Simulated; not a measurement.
## BiP (model cell, started as CsCl type): a soft mode frozen in

Which phase does BiP (model cell, started as CsCl type) fall into along its unstable mode, and how much energy does it gain?

Calculated with an electronic-structure code; DFT PBEsol, scalar-relativistic, plane waves, PAW.

The structure was built from a prototype and need not be the compound's stable phase.

## (1) The starting structure

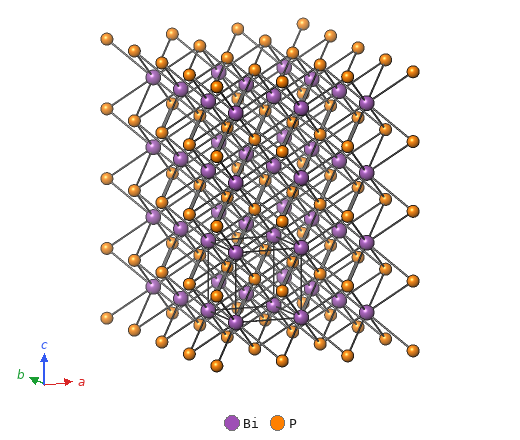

Start, viewed slightly off an axis; bismuth purple, phosphorus orange. 2×3×3 cells are drawn. Some periodic images of atoms are drawn too.

As a file:

```cif
data_structure
_symmetry_space_group_name_H-M 'Pm-3m'
_symmetry_Int_Tables_number 221
_cell_length_a 3.5275
_cell_length_b 3.5275
_cell_length_c 3.5275
_cell_angle_alpha 90.000
_cell_angle_beta 90.000
_cell_angle_gamma 90.000
_cell_volume 43.89
loop_
_atom_site_label
_atom_site_type_symbol
_atom_site_symmetry_multiplicity
_atom_site_Wyckoff_symbol
_atom_site_fract_x
_atom_site_fract_y
_atom_site_fract_z
_atom_site_occupancy
Bi1 Bi 1 a 0.00000 0.00000 0.00000 1
P1 P 1 b 0.50000 0.50000 0.50000 1
```

## (2) Phonons on a q mesh

The cell comes from relaxations at this level that are not shown. Stability and thermal properties need the whole zone. Linear response on a 4×4×4 q mesh gives force constants as far as a supercell of that size would.

The input, input.yaml:

```yaml
crystal:
  lattice:
    - [3.5274518236, 0.0, 0.0]
    - [0.0, 3.5274518236, 0.0]
    - [0.0, 0.0, 3.5274518236]
  atoms:
    - { symbol: Bi, position: [0.0, 0.0, 0.0] }
    - { symbol: P, position: [0.5, 0.5, 0.5] }
kpoints:
  mp_grid: { grid: [12, 12, 12] }
hamiltonian:
  xc: pbesol
scf:
  occupations: { method: methfessel_paxton, width: 0.2 }
output:
  eigenvalues: true
phonons:
  method: dfpt
  qmesh: [4, 4, 4]
  temperatures: { t_max: 1000, t_step: 50 }
  qpath:
    path:
      - [[0.0, 0.0, 0.0], [0.0, 0.5, 0.0], [0.5, 0.5, 0.0], [0.0, 0.0, 0.0], [0.5, 0.5, 0.5], [0.0, 0.5, 0.0]]
      - [[0.5, 0.5, 0.5], [0.5, 0.5, 0.0]]
    npoints: 10
```

The run is started by

```sh
> dft run input.yaml --threads 4 --pin off --max-ram 7168MiB --backend cpu --events-out ev --progress --plain --runs-dir out
```

Numbers of over 12 decimals in the logs are rounded to 6 here.

Output:

```text
Engine: dft, aarch64-unknown-linux-gnu
Pseudopotentials: kind: paw
Pseudopotential: Bi, paw, valence charge 15, recommended cutoff 420 eV (normal), Bi.paw
Pseudopotential: P, paw, valence charge 5, recommended cutoff 420 eV (normal), P.paw
Functional definition: PBEsol
  exchange = pbesol_x
  correlation = pbesol_c
Crystal: 2 atoms, lattice volume = 43.892 Å³
Basis set: ecut = 420 eV, 847 PW (Γ), exchange–correlation on 48×48×48 points (8 copies of the dense FFT grid, shifted against one another)
Bands: 14, of which v1, the nominal top of the filled ones, is band 10 counted from 1 (9 counted from 0)
Symmetry: 48 space group operations
k-points: 84 of 1728
Non-local potential: Bi, projectors of the file, l = 0: 2, l = 1: 2, l = 2: 2, l = 3: 2
Non-local potential: P, projectors of the file, l = 0: 2, l = 1: 2, l = 2: 2
PAW form: soft (Blöchl's): semilocal exchange-correlation on the pseudo side does not see the compensation charge
PAW frozen core: Bi, regenerated for the run's functional, and the local potential with it (the file was generated under x = pbe(κ = 0.804, μ = 0.219515), c = pbe(β = 0.066725))
PAW frozen core: P, regenerated for the run's functional, and the local potential with it (the file was generated under x = pbe(κ = 0.804, μ = 0.219515), c = pbe(β = 0.066725))
PAW one-centre angular grid: Bi, 590 points (default); XC on 64 Gauss nodes
PAW one-centre angular grid: P, 110 points (default); XC on 64 Gauss nodes
Initial density: superposition of atomic densities (neutral atoms: chi_scale 0, normalization atom), corrected by the library's trained network
Initial wavefunctions: pseudopotential atomic-orbital guess
Functional: x = pbesol(κ = 0.804, μ = 0.123457), c = pbesol(β = 0.046)
SCF iter   1: F=—  HF=-12981.349184 eV  |F-HF|=—  |Δ(HF+E_count)|=         —  Δρ=6.99e-3  dr2=4.91e-2  ethr=1.77e-3  ⟨swp⟩=5.4  Hψ=6481  notcnv=0
preconditioner: auto → none  [metal: Δε(μ)=0.025 eV  Ē_g=18.282 eV  σ=0.200 eV  W_gap=0.10  n_scr=6 (ndim 8)  ℏωp=25.1 eV  f_vac=0.000  D(μ)=1.24/eV (n_scr^D=6)  sad-step TF]
SCF iter   2: F=—  HF=-12981.343013 eV  |F-HF|=—  |Δ(HF+E_count)|=   6.17e-3  S|Δr|=    0.00e0  Δρ=5.61e-3  dr2=3.23e-2  ethr=2.45e-4  ⟨swp⟩=1.2  Hψ=1871  notcnv=0
SCF iter   3: F=—  HF=-12981.336209 eV  |F-HF|=—  |Δ(HF+E_count)|=   6.80e-3  S|Δr|=    0.00e0  Δρ=2.36e-3  dr2=5.95e-3  ethr=1.61e-4  ⟨swp⟩=1.2  Hψ=1192  notcnv=0
SCF iter   4: F=—  HF=-12981.334967 eV  |F-HF|=—  |Δ(HF+E_count)|=   1.24e-3  S|Δr|=    0.00e0  Δρ=1.01e-3  dr2=3.95e-4  ethr=2.97e-5  ⟨swp⟩=2.7  Hψ=1944  notcnv=0
SCF iter   5: F=—  HF=-12981.334737 eV  |F-HF|=—  |Δ(HF+E_count)|=   2.30e-4  S|Δr|=    0.00e0  Δρ=1.04e-4  dr2=1.63e-6  ethr=1.97e-6  ⟨swp⟩=2.0  Hψ=1994  notcnv=0
SCF iter   6: F=—  HF=-12981.334726 eV  |F-HF|=—  |Δ(HF+E_count)|=   1.10e-5  S|Δr|=    0.00e0  Δρ=1.81e-5  dr2=1.35e-7  ethr=8.13e-9  ⟨swp⟩=2.1  Hψ=1728  notcnv=0
SCF iter   7: F=—  HF=-12981.334726 eV  |F-HF|=—  |Δ(HF+E_count)|=   2.85e-8  S|Δr|=    0.00e0  Δρ=1.57e-6  dr2=7.26e-10  ethr=6.77e-10  ⟨swp⟩=2.0  Hψ=2060  notcnv=0
SCF iter   8: F=—  HF=-12981.334726 eV  |F-HF|=—  |Δ(HF+E_count)|=  3.71e-10  S|Δr|=    0.00e0  Δρ=3.49e-7  dr2=6.48e-11  ethr=3.63e-12  ⟨swp⟩=2.2  Hψ=2101  notcnv=0
SCF iter   9: F=-12981.334726 eV  HF=-12981.334726 eV  |F-HF|=3.64e-12  |Δ(HF+E_count)|=  6.18e-11  S|Δr|=    0.00e0  Δρ=5.69e-8  dr2=1.45e-12  ethr=1.00e-12  ⟨swp⟩=9.0  Hψ=6933  notcnv=0
SCF 1 converged in 9 iterations: F = -12981.334726 eV  dr2 = 1.45e-12
  greatest PAW one-centre occupation: 0.989 electrons in one spin orbital (limit 2), on the Bi atom at site 0 (counted from 0), in its partial waves of l = 2
Initial density: read from a saved state, or passed on in memory by an earlier SCF of this step, an earlier step, the calling program or the single point that the run made first
iter 1 solved again at ethr=1.17e-7 eV; its pass at ethr=3.10e-3 eV (dr2=2.33e-5 eV) is discarded
SCF iter   1: F=—  HF=-12981.334713 eV  |F-HF|=—  |Δ(HF+E_count)|=         —  Δρ=3.84e-7  dr2=8.55e-11  ethr=1.17e-7  ⟨swp⟩=4.2  Hψ=10723  notcnv=0
eigensolver tolerance schedule: the retry pair's looser diagonalisation over-reported the residual by 273083.63 of it (diagonalisation noise at an unbounded share of the residual, at the tolerance the schedule requests for it); recorded, not acted on — ethr = c·dr2/N_el stays at c = 1.0e-1
preconditioner: auto → none  [metal: Δε(μ)=0.066 eV  Ē_g=18.217 eV  σ=0.200 eV  W_gap=0.26  n_scr=6 (ndim 8)  ℏωp=25.1 eV  f_vac=0.000  D(μ)=1.19/eV (n_scr^D=6)]
SCF iter   2: F=—  HF=-12981.334726 eV  |F-HF|=—  |Δ(HF+E_count)|=   1.32e-5  S|Δr|=    0.00e0  Δρ=1.98e-7  dr2=1.91e-11  ethr=1.00e-12  ⟨swp⟩=4.5  Hψ=3421  notcnv=0
SCF iter   3: F=-12981.334726 eV  HF=-12981.334726 eV  |F-HF|=5.46e-12  |Δ(HF+E_count)|=  1.49e-10  S|Δr|=    0.00e0  Δρ=1.25e-7  dr2=7.26e-12  ethr=1.00e-12  ⟨swp⟩=5.1  Hψ=3373  notcnv=0
SCF 2 converged in 3 iterations: F = -12981.334726 eV  dr2 = 7.26e-12
phonons: the bands overlap, so this run is a metal and interpolates without the dipole-dipole term. If the crystal is really an insulator or semiconductor, its LO-TO splitting is missing
NSCF: frozen V_eff on 84 k-points
WARN: eigensolver did not converge in 3 slots of this pass, the one above among them; of largest residual over every band (k=81): 1 band(s) unlocked (lowest unlocked band 13, counted from 0; max residual 1.25e-4 eV among the unlocked bands, 1.25e-4 eV over every band); of lowest unlocked band (k=80): band 13
NSCF: frozen V_eff on 196 k-points
DFPT response loops at q = (0, 0, 0) (fractional): preconditioner auto → Kerker (q_TF=auto, 2.393 Å⁻¹) (partly filled bands, converged f_vac=0.000); β = 1.00, the filter's whole step (`scf.mixing.beta` (0.50) is not read by the response loops under this deck's `scf.mixing.preconditioner`; to damp them name `kerker` or `kerker_dos`, under which they read `scf.mixing.beta`, and type it under 1.00, their step now; both keys bind the ground state too); Broyden in place of MSR1
NSCF: frozen V_eff on 1176 k-points
DFPT response loops at q = (0, 0, 0.25) (fractional): mixed as the last ones told, above
NSCF: frozen V_eff on 686 k-points
DFPT response loops at q = (0, 0, -0.5) (fractional): mixed as the last ones told, above
NSCF: frozen V_eff on 2016 k-points
DFPT response loops at q = (0, 0.25, 0.25) (fractional): mixed as the last ones told, above
NSCF: frozen V_eff on 1176 k-points
DFPT response loops at q = (0, 0.25, -0.5) (fractional): mixed as the last ones told, above
NSCF: frozen V_eff on 686 k-points
DFPT response loops at q = (0, -0.5, -0.5) (fractional): mixed as the last ones told, above
NSCF: frozen V_eff on 1872 k-points
DFPT response loops at q = (0.25, 0.25, 0.25) (fractional): mixed as the last ones told, above
NSCF: frozen V_eff on 2016 k-points
DFPT response loops at q = (0.25, 0.25, -0.5) (fractional): mixed as the last ones told, above
NSCF: frozen V_eff on 1176 k-points
DFPT response loops at q = (0.25, -0.5, -0.5) (fractional): mixed as the last ones told, above
NSCF: frozen V_eff on 392 k-points
DFPT response loops at q = (-0.5, -0.5, -0.5) (fractional): mixed as the last ones told, above
SCF converged after 9 iterations
Stability not checked: this state was not tested for a lower state beside it, because cold or Methfessel-Paxton smearing, or corrected tetrahedra, fill the levels in a way that the test cannot read (fill_not_monotonic; see scf.lower_state_search)
Free energy (F): -12981.334726 eV
Harris-Foulkes:  -12981.334726 eV  (|F-HF|=3.64e-12)
Internal energy: -12981.335331 eV  (E = F + TS)
E sigma→0 (E₀):  -12981.334877 eV
Entropy (-TS):   0.000604 eV (0.302 meV/atom)
Fermi energy:    11.789571 eV
--- Per-component energies (eV) ---
  E_band       = -51.461006
  E_kinetic    = 371.147922
  E_local      = -1443.443672  (includes V_loc(G=0)·N_el)
  E_nonlocal   = 597.465663
  E_hartree    = 461.758786
  E_xc         = -211.481373
  E_vxc        = -205.081061  (∫ρ·V_xc dr)
  E_paw        = -11063.605273  (= ΣΔE_a)
  E_vpaw       = -295.067001  (= ΣTr[D̂ρ^β])
  E_aug_tail   = -0.000453  (compensation charges beyond the density's cutoff)
  E_ewald      = -1693.312780
  E_core_change = 0.135848  (= ΣΔE_core)
  E_smearing   = 0.000604  (= −TS)
  E_closure    = 0.000000  (closes the sum)
  Σ components = -12981.334726   (vs F -12981.334726, Δ=0.00e0)
--- Band table (eV; the first three rows and the last of 84) ---
  k-point 0: bands = [... 6 lower, 5.3489, 9.7854, 9.7854, 9.7854, 15.4563, 15.4563, 18.1085, 18.1085]
  k-point 1: bands = [... 6 lower, 5.1112, 9.7260, 9.8703, 9.8703, 15.5152, 15.8594, 17.7404, 17.8264]
  k-point 2: bands = [... 6 lower, 4.4478, 9.6999, 10.1219, 10.1219, 15.6902, 16.0611, 17.0850, 17.0850]
  k-point 83: bands = [... 6 lower, 3.2579, 9.0156, 9.0156, 9.0156, 9.0329, 9.0329, 9.0329, 27.2553]
--- Phonons (Γ-DFPT): 2 representative perturbations + reference (Σ response iterations 5) ---
  ASR residual: 1.064e-4 → 0.000e0 eV/Å²; symmetrization residual: 4.365e-6 eV/Å²
  ASR residual per site (eV/Å²): 1.06e-4 4.02e-5
  Γ frequencies (cm⁻¹): -63.34 -63.34 -63.34 0.00 0.00 0.00
--- Phonons (arbitrary-q DFPT): 10 irreducible q on the 4×4×4 mesh ---
  q = [0.0000, 0.0000, 0.0000] (star 1, of the zone-centre solve; hermiticity 2.19e-5, symmetrization 4.18e-12): -63.34 -63.34 -63.34 -0.00 0.00 0.00
  q = [0.0000, 0.0000, 0.2500] (star 6, 4 solved perturbations in 1848 linear systems a pass and spin channel, the states on 588 of 1728 k-point pairs; hermiticity 3.92e-6, symmetrization 3.53e-12): -10.75 -10.75 49.82 49.82 61.54 119.05
  q = [0.0000, 0.0000, -0.5000] (star 3, 4 solved perturbations in 1078 linear systems a pass and spin channel, the states on 343 of 1728 k-point pairs; hermiticity 1.16e-8, symmetrization 8.28e-10): 21.06 21.06 58.26 58.26 93.12 183.78
  q = [0.0000, 0.2500, 0.2500] (star 12, 4 solved perturbations in 3108 linear systems a pass and spin channel, the states on 1008 of 1728 k-point pairs; hermiticity 3.38e-6, symmetrization 9.56e-13): -70.15 -4.34 26.65 53.24 60.81 150.60
  q = [0.0000, 0.2500, -0.5000] (star 12, 6 solved perturbations on 588 of 1728 k-point pairs; hermiticity 2.26e-6, symmetrization 3.29e-8): -98.86 -30.81 52.43 80.26 101.91 155.04
  q = [0.0000, -0.5000, -0.5000] (star 3, 4 solved perturbations in 1078 linear systems a pass and spin channel, the states on 343 of 1728 k-point pairs; hermiticity 3.92e-6, symmetrization 3.30e-11): -141.32 -50.33 64.70 64.70 93.27 93.27
  q = [0.2500, 0.2500, 0.2500] (star 8, 2 solved perturbations on 936 of 1728 k-point pairs; hermiticity 2.84e-6, symmetrization 5.59e-12): 50.32 56.56 56.56 95.78 114.24 114.24
  q = [0.2500, 0.2500, -0.5000] (star 12, 4 solved perturbations in 3108 linear systems a pass and spin channel, the states on 1008 of 1728 k-point pairs; hermiticity 2.35e-7, symmetrization 4.15e-8): 34.70 41.89 61.66 78.18 138.96 143.69
  q = [0.2500, -0.5000, -0.5000] (star 6, 4 solved perturbations in 1848 linear systems a pass and spin channel, the states on 588 of 1728 k-point pairs; hermiticity 3.17e-6, symmetrization 3.04e-9): 46.11 73.27 73.27 118.64 118.64 119.98
  q = [-0.5000, -0.5000, -0.5000] (star 1, 2 solved perturbations on 196 of 1728 k-point pairs; hermiticity 1.07e-9, symmetrization 5.34e-10): 82.11 82.11 82.11 170.77 170.77 170.77
  sum rule: each row above includes the acoustic sum rule's correction from the zone centre's row sums; it moved no ω² by more than (0.59 cm⁻¹)²
  mesh force constants: q→R imaginary residual 5.47e-19; ASR residual 1.064e-4 → 0.000e0 eV/Å²; symmetrization residual 1.332e-15 eV/Å²
  interpolated dispersion: 62 rows × 6 modes
  density of states and harmonic sums: on the 20×20×20 q-mesh, interpolated from the force constants of a 4×4×4 supercell (no non-analytic term)
  largest difference from the sums on the solved wave vectors: F 3.94e-2 eV, S 4.41e-5 and C_V 7.80e-6 eV/K
  zero-point energy: 0.024796 eV/cell   skipped modes (ω ≤ 0): 308, of them read as no rigid motion or as one in doubt: 305 (1.070e0 modes/cell left out, lowest -141.32 cm⁻¹)   left out of the sums: 1.78e-1 of the cell's modes: C_V's classical limit lies that fraction below 3 k_B per atom; for a crystal, a wire or a layer, F and S can be off by more, and a phonons.interpolated_qmesh denser along its periods is the remedy for the sampling
```

It took 2.7 min on 4 threads of Arm Neoverse V2, shared host; peak memory 1.7 GiB.

The column dr2 measures how far the density is from self-consistency, as an energy; F and HF (Harris–Foulkes) agree once it is small.

Numbers from this step:

```yaml
volume_per_atom: 21.95 Å³
gap_on_the_k_mesh: 0 eV
sum_rule_residual_before_enforcement: 1.06e-4 eV/Å²
lowest_frequency_on_the_path: -141.3 cm⁻¹
point_group: m-3m
highest_frequency_on_the_path_or_at_a_solved_wavevector: 183.8 cm⁻¹
highest_optical_mode_at_the_zone_centre_no_lo_to_term: -63.34 cm⁻¹
lowest_optical_zone_centre_mode: -63.34 cm⁻¹
lowest_mode_on_the_q_mesh_acoustic_modes_at_gamma_apart: -141.3 cm⁻¹
```

Frequencies (cm⁻¹) solved at each irreducible wavevector; negative means imaginary. Frequencies by wavevector, by row:

```tsv
q in reciprocal lattice units	star	mode 1	mode 2	mode 3	mode 4	mode 5	mode 6
0 0 0	1	-63.3	-63.3	-63.3	0	0	0
0 0 0.25	6	-10.8	-10.8	49.8	49.8	61.5	119
0 0 -0.5	3	21.1	21.1	58.3	58.3	93.1	183.8
0 0.25 0.25	12	-70.2	-4.3	26.6	53.2	60.8	150.6
0 0.25 -0.5	12	-98.9	-30.8	52.4	80.3	101.9	155
0 -0.5 -0.5	3	-141.3	-50.3	64.7	64.7	93.3	93.3
0.25 0.25 0.25	8	50.3	56.6	56.6	95.8	114.2	114.2
0.25 0.25 -0.5	12	34.7	41.9	61.7	78.2	139	143.7
0.25 -0.5 -0.5	6	46.1	73.3	73.3	118.6	118.6	120
-0.5 -0.5 -0.5	1	82.1	82.1	82.1	170.8	170.8	170.8
```

Interpolated from a 4×4×4 q mesh. Phonon branches along the path, in cm⁻¹:

```tsv
point	branch 1	branch 2	branch 3	branch 4	branch 5	branch 6
Γ	-63	-63	-63	0	0	0
X	21	21	58	58	93	184
M	-141	-50	65	65	93	93
Γ	-63	-63	-63	0	0	0
R	82	82	82	171	171	171
X	21	21	58	58	93	184
jump to R	82	82	82	171	171	171
M	-141	-50	65	65	93	93
```

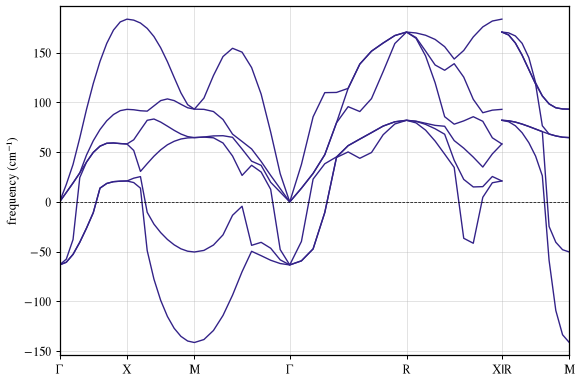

Phonon branches along the path.

Symmetry leaves 10 wavevectors to solve. The lowest mode among them, the acoustic zeros apart, lies at q = (0, -0.5, -0.5) and is imaginary, 141.3i cm⁻¹, so the energy falls along it.

## (3) The mode frozen in, largest atomic shift 0 Å

The mode followed lies at q = (0, 0.25, -0.5) with frequency 98.9i cm⁻¹, one of the unstable modes though not the softest. At small amplitude the distorted cell has space group no. 67 by a symmetry search on the positions. The undistorted cell that holds it gives the zero of energy on the same k mesh.

System of this step: BiP (model cell, started as CsCl type). Symmetry: Pm-3m, No. 221, cubic system. The conventional cell has a = 3.527 Å, b = 3.527 Å, c = 3.527 Å, α = 90.00°, β = 90.00°, γ = 90.00°. Nearest to Bi lie 8 P at 3.05 Å. Nearest to P lie 8 Bi at 3.05 Å. Farther neighbours are not listed.

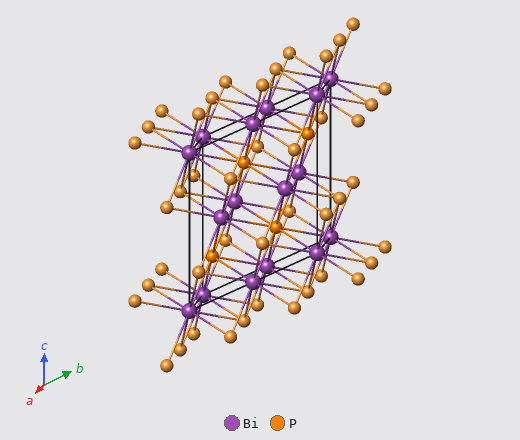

The cell of this step (bismuth purple, phosphorus orange). Some periodic images of atoms are drawn too.

The input, input.yaml:

```yaml
crystal:
  lattice:
    - [-3.5274518236, 0.0, 0.0]
    - [0.0, 0.0, -7.0549036473]
    - [0.0, -7.0549036473, -3.5274518236]
  atoms:
    - { symbol: Bi, position: [1.0, 0.25, 0.5] }
    - { symbol: Bi, position: [1.0, 0.75, 0.5] }
    - { symbol: Bi, position: [1.0, 0.0, 1.0] }
    - { symbol: Bi, position: [1.0, 0.5, 1.0] }
    - { symbol: P, position: [0.5, 0.625, 0.25] }
    - { symbol: P, position: [0.5, 0.125, 0.25] }
    - { symbol: P, position: [0.5, 0.375, 0.75] }
    - { symbol: P, position: [0.5, 0.875, 0.75] }
kpoints:
  mp_grid: { grid: [10, 6, 6] }
hamiltonian:
  xc: pbesol
scf:
  occupations: { method: methfessel_paxton, width: 0.2 }
output:
  forces: true
  stress: true
  eigenvalues: true
```

Output:

```text
[...]
Crystal: 8 atoms, lattice volume = 175.567 Å³
Basis set: ecut = 420 eV, 3407 PW (Γ), exchange–correlation on 48×96×108 points (8 copies of the dense FFT grid, shifted against one another)
Bands: 48, of which v1, the nominal top of the filled ones, is band 40 counted from 1 (39 counted from 0)
Symmetry: 32 space group operations
[...]
k-points: 78 of 360
[...]
k-point 0: bands = [... 36 lower, 11.7280, 12.0539, 12.0543, 12.2636, 12.2636, 13.6634, 13.6647, 14.4387, ... 4 higher]
  k-point 1: bands = [... 36 lower, 11.6861, 11.6866, 12.1556, 12.3796, 12.6741, 13.7895, 14.0200, 14.1416, ... 4 higher]
  k-point 2: bands = [... 36 lower, 11.0771, 11.0777, 12.0810, 12.4705, 12.9743, 13.7530, 13.7962, 14.0822, ... 4 higher]
  k-point 77: bands = [... 36 lower, 10.0110, 10.3599, 10.4309, 10.5772, 11.1033, 11.4171, 12.0994, 12.7244, ... 4 higher]
[key lines of the parts left out:]
SCF converged after 6 iterations
Free energy (F): -51925.307127 eV
Fermi energy:    11.826370 eV
P = ⅓ Tr σ = 0.1387 GPa (1.387 kbar)
```

It took 7 s on 4 threads; peak memory 0.79 GiB.

Numbers from this step:

```
pressure                         : 0.1387 GPa
energy from the undistorted cell : 0 meV/atom
```

The run ends at a pressure of 0.14 GPa.

## (4) The mode frozen in, largest atomic shift 0.22 Å

The atoms are moved along the unstable eigenvector, the largest shift by 0.22 Å, with the cell fixed.

input.yaml, the sections that differ from step 3:

```yaml
crystal:
  lattice:
    - [-3.5274518236, 0.0, 0.0]
    - [0.0, 0.0, -7.0549036473]
    - [0.0, -7.0549036473, -3.5274518236]
  atoms:
    - { symbol: Bi, position: [1.0, 0.25, 0.5] }
    - { symbol: Bi, position: [1.0, 0.75, 0.5] }
    - { symbol: Bi, position: [1.0, 0.0, 1.0] }
    - { symbol: Bi, position: [1.0, 0.5, 1.0] }
    - { symbol: P, position: [0.5623679673, 0.625, 0.25] }
    - { symbol: P, position: [0.4376320327, 0.125, 0.25] }
    - { symbol: P, position: [0.4376320327, 0.375, 0.75] }
    - { symbol: P, position: [0.5623679673, 0.875, 0.75] }
# kpoints, hamiltonian, scf, output: as in step 3
```

Output:

```text
[...]
Crystal: 8 atoms, lattice volume = 175.567 Å³
Basis set: ecut = 420 eV, 3407 PW (Γ), exchange–correlation on 48×96×108 points (8 copies of the dense FFT grid, shifted against one another)
Bands: 48, of which v1, the nominal top of the filled ones, is band 40 counted from 1 (39 counted from 0)
Symmetry: 8 space group operations
[...]
k-points: 78 of 360
[...]
k-point 0: bands = [... 36 lower, 11.7600, 11.8186, 12.0555, 12.1184, 12.4881, 13.4917, 13.5905, 14.5198, ... 4 higher]
  k-point 1: bands = [... 36 lower, 11.4916, 11.7638, 12.0873, 12.2879, 12.8415, 13.3806, 13.9372, 14.2532, ... 4 higher]
  k-point 2: bands = [... 36 lower, 11.0079, 11.2651, 12.0834, 12.4101, 12.8183, 13.8470, 13.8654, 14.1065, ... 4 higher]
  k-point 77: bands = [... 36 lower, 10.0053, 10.0184, 10.3328, 10.7358, 10.9905, 11.4719, 12.3897, 12.7001, ... 4 higher]
[key lines of the parts left out:]
SCF converged after 6 iterations
Free energy (F): -51925.372034 eV
Fermi energy:    11.844913 eV
P = ⅓ Tr σ = 1.0836 GPa (10.836 kbar)
```

Wall time 7.5 s (4 threads); peak memory 0.8 GiB; 29 s of CPU time.

Numbers from this step:

```yaml
pressure: 1.084 GPa
energy_from_the_undistorted_cell: -8.208 meV/atom
```

The energy, extrapolated to zero smearing, is -8.21 meV/atom against the undistorted cell.

The run ends at a pressure of 1.08 GPa, with forces up to 0.13 eV/Å.

[end of part 1 of 3]

[Logs are printed without paths, hosts, clocks, repeated set-up lines and the standing remarks that a program may print on its own settings, such as how far it seeks lower states.]

[Hosts, paths, dates, database ids (printed as entryN), source tags and the programs' standing remarks are cut or masked in the printed files.]
